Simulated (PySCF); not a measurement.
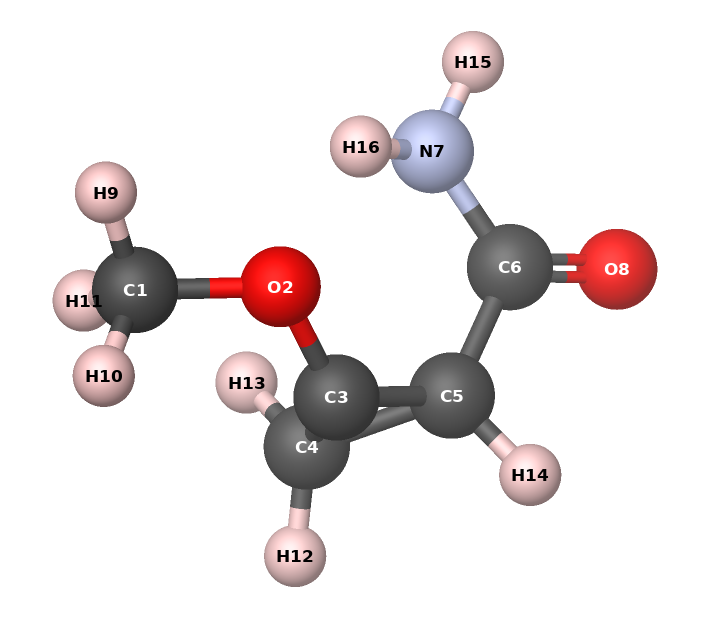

Charge 0, doublet. The computed structure is the end point of a GFN2-xTB optimisation. No frequency run is at hand to confirm it as a minimum. Method: UKS B3LYP, pcH-1 on C H N O, non-relativistic (PySCF 2.14.0). Fermi-contact and spin-dipolar terms alone, no spin-orbit part.

> Which nucleus has the largest dipolar (anisotropic) hyperfine coupling?

13C at C3: principal values −65.6, −61.1, 126.6 MHz.

List the isotropic and dipolar parts for the nuclei with the largest dipolar parts, one of each equivalent set.

| atom | isotope | a_iso (MHz) | dipolar part (MHz) |
| --- | --- | --- | --- |
| C3 | 13C | 397.5 | −65.6, −61.1, 126.6 |
| O2 | 17O | −32.4 | −56.6, 27.1, 29.5 |
| H12 | 1H | 48.4 | −6.5, −4.3, 10.9 |
| H14 | 1H | 53.0 | −6.5, −3.7, 10.2 |
| C4 | 13C | 7.8 | −6.7, −3.4, 10.2 |
| H10 | 1H | 12.3 | −4.2, −3.3, 7.5 |
| C5 | 13C | −0.2 | −5.4, −1.8, 7.2 |
| H13 | 1H | 33.8 | −5.5, −1.5, 7.0 |

Time and hardware: the PySCF run behind this (16 atoms in its input) took 70 s on one thread of Arm Neoverse V1, with a peak memory of 0.97 GiB. The host was shared with other jobs.
